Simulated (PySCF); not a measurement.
# Run report: C$_{4}$H$_{7}$ (charge +1), excited-state calculation

- system: C$_{4}$H$_{7}$, charge +1, SMILES C[C+]=CC
- method: TDDFT CAM-B3LYP/def2-SVPD, vertical, gas phase, core orbitals frozen in the response (PySCF 2.14.0)

The geometry comes from this level: PBE0-D3(BJ)/def2-SVP.

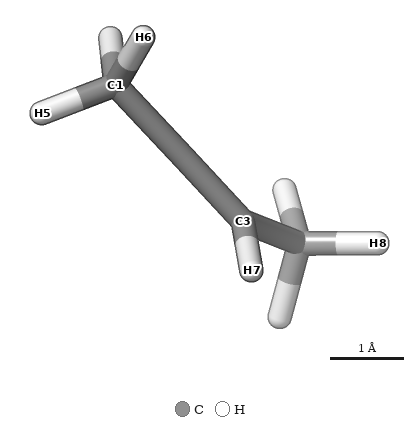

The structure as given in the input (stick view, seen at a tilt; atoms are numbered from 1 in the order of the input). Bond lengths as drawn: C–C 1.28 to 1.50 Å and C–H 1.10 to 1.12 Å.

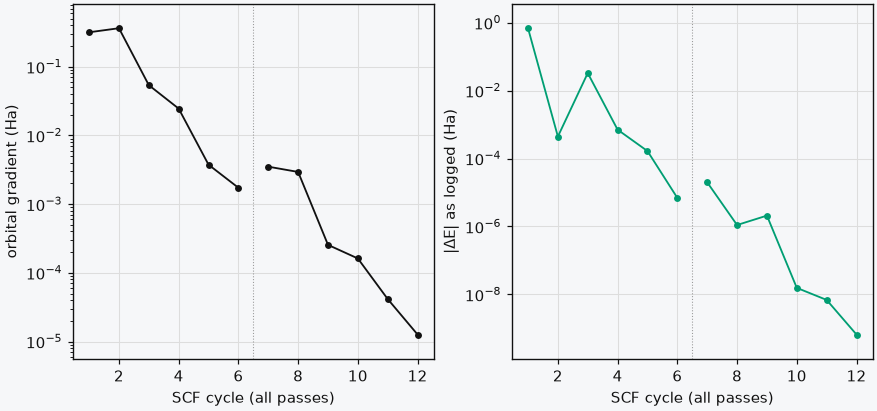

Convergence of the self-consistent field: orbital gradient and size of the energy change against the SCF cycle. The dotted line marks the change from a coarse to the final integration grid. The first 6 cycles use a coarse grid, the final grid takes over at cycle 7, and the field converges after 12 cycles in all.

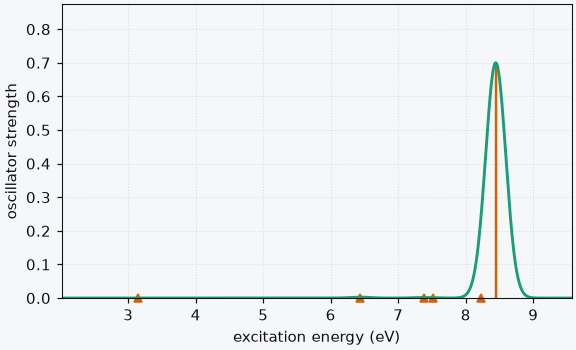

Computed excitations as sticks (degenerate states added up, dark ones marked on the axis), with a Gaussian envelope of 0.35 eV full width at half maximum, scaled to the tallest. Of the 6 states the lowest lies at 3.14 eV (f = 0.000); the strongest line is at 8.45 eV, or 147 nm (f = 0.700).

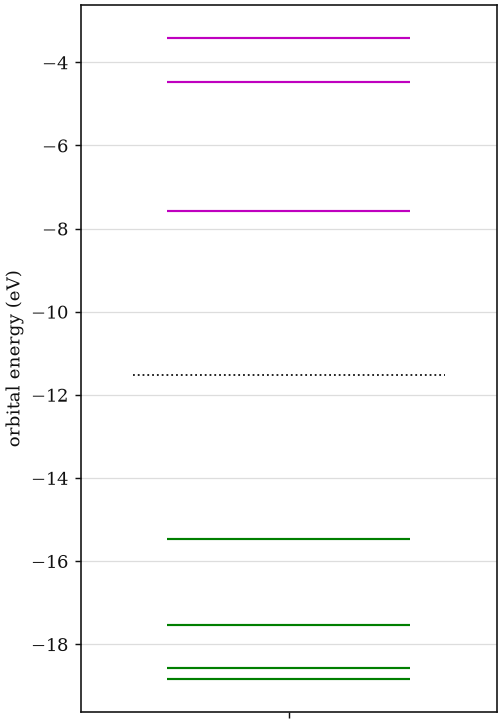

Orbital energies near the frontier; the dotted line parts filled from empty levels, and levels within 0.02 eV of each other stand side by side. Highest filled −15.46 eV, lowest empty −7.57 eV, 7.89 eV apart.

These pictures come from the run below.

### Input
```
{"job": {"kind": "uv", "xc": "CAM-B3LYP", "basis": "def2-SVPD", "nstates": 6, "ntriplets": 0}, "charge": 1, "multiplicity": 1}
C      2.145249     0.406990    -0.110072
C      0.807287    -0.027373    -0.113774
C     -0.399310    -0.439560    -0.124454
C     -1.735696     0.129344     0.246070
H      2.786687    -0.130387     0.607720
H      2.583750     0.508611    -1.116531
H     -0.357752    -1.484849    -0.519254
H     -2.384130     0.111627    -0.642018
H     -2.189875    -0.511325     1.015919
H     -1.641396     1.154780     0.620256
H      2.033711     1.448248     0.288287
```

The first line tells a small driver script what to run in PySCF; the rest is the geometry in Å.

Run as:
```bash
OMP_NUM_THREADS=1 python <driver script> task.json out
```

### The program's output
```
coarse grid: 8688 points
cycle   1  E = -156.0002590059  dE =  6.825e-01  |g| = 3.176e-01  |ddm| = 5.654e+00
cycle   2  E = -156.0007016137  dE = -4.426e-04  |g| = 3.640e-01  |ddm| = 1.276e+00
cycle   3  E = -156.0333119898  dE = -3.261e-02  |g| = 5.398e-02  |ddm| = 5.423e-01
cycle   4  E = -156.0340175048  dE = -7.055e-04  |g| = 2.458e-02  |ddm| = 1.673e-01
cycle   5  E = -156.0341830699  dE = -1.656e-04  |g| = 3.750e-03  |ddm| = 4.299e-02
cycle   6  E = -156.0341900060  dE = -6.936e-06  |g| = 1.731e-03  |ddm| = 1.330e-02
final grid: 82440 points
cycle   7  E = -156.0676485653  dE = -1.992e-05  |g| = 3.510e-03  |ddm| = 5.851e-02
cycle   8  E = -156.0676496697  dE = -1.104e-06  |g| = 2.941e-03  |ddm| = 1.220e-02
cycle   9  E = -156.0676517568  dE = -2.087e-06  |g| = 2.552e-04  |ddm| = 4.606e-03
cycle  10  E = -156.0676517724  dE = -1.561e-08  |g| = 1.618e-04  |ddm| = 6.617e-04
cycle  11  E = -156.0676517793  dE = -6.891e-09  |g| = 4.149e-05  |ddm| = 3.044e-04
cycle  12  E = -156.0676517799  dE = -6.603e-10  |g| = 1.263e-05  |ddm| = 8.491e-05
converged SCF energy = -156.0676517799

Static polarisability (au): isotropic 46.011, principal 33.126 36.815 68.091

Singlet excitations
state   eV       nm        f      main configurations
  1   3.1392    395.0   0.00017   H->L 0.97
  2   6.4348    192.7   0.00271   H-1->L 0.90
  3   7.3789    168.0   0.00173   H-3->L 0.57, H->L+1 0.34
  4   7.5125    165.0   0.00001   H-2->L 0.97
  5   8.2298    150.7   0.00497   H-5->L 0.97
  6   8.4451    146.8   0.70013   H->L+1 0.35, H-6->L 0.30, H-3->L 0.26
```

### Summary

- outcome: converged
- total energy: −156.067652 hartree
- HOMO: −15.46 eV
- LUMO: −7.57 eV
- mean polarisability: 46.01 a.u.
- lowest excitation: 3.14 eV
- hardware: 1 CPU thread, shared host
- wall time: 5.8 s
- peak memory: 0.58 GiB

Hardware used: one thread of Intel Xeon 6975P-C. The machine was shared with other jobs.
